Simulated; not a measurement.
# Band structure of GeCl

A single layer of GeCl with a hexagonal cell, 5.0 Å from its lowest to its highest nuclei, with a = 4.001 Å in the plane. The bands below were calculated with the PBEsol functional (a plane-wave cutoff of 420 eV and 6 × 6 × 1 k-points). Dots are the computed points. Zero is the top of the valence band.

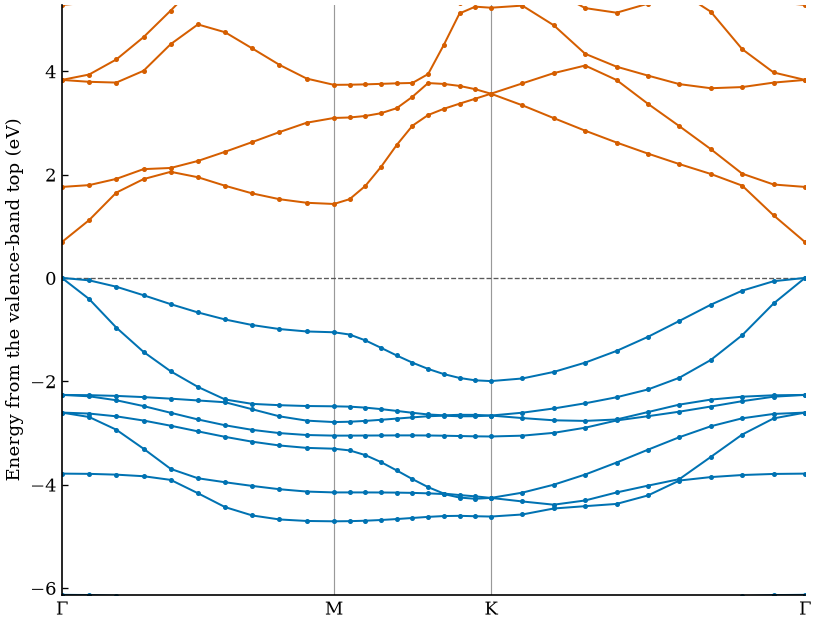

Both band edges lie at Γ on this path. The smallest gap on the path, 0.69 eV, is a vertical one to within 0.01 eV. The uppermost set of filled bands, seven in number, spans 4.7 eV on these lines. Gaps from PBEsol tend to fall short of measured ones, often by a third or more. The run leaves out spin–orbit coupling, which splits some of these bands by up to a few tenths of an eV.

The run (SCF and bands, PBEsol, GeCl, 4 atoms, k-mesh 6×6×1, cutoff 420 eV) took 2.6 s on 8 threads of Arm Neoverse V1, shared host.
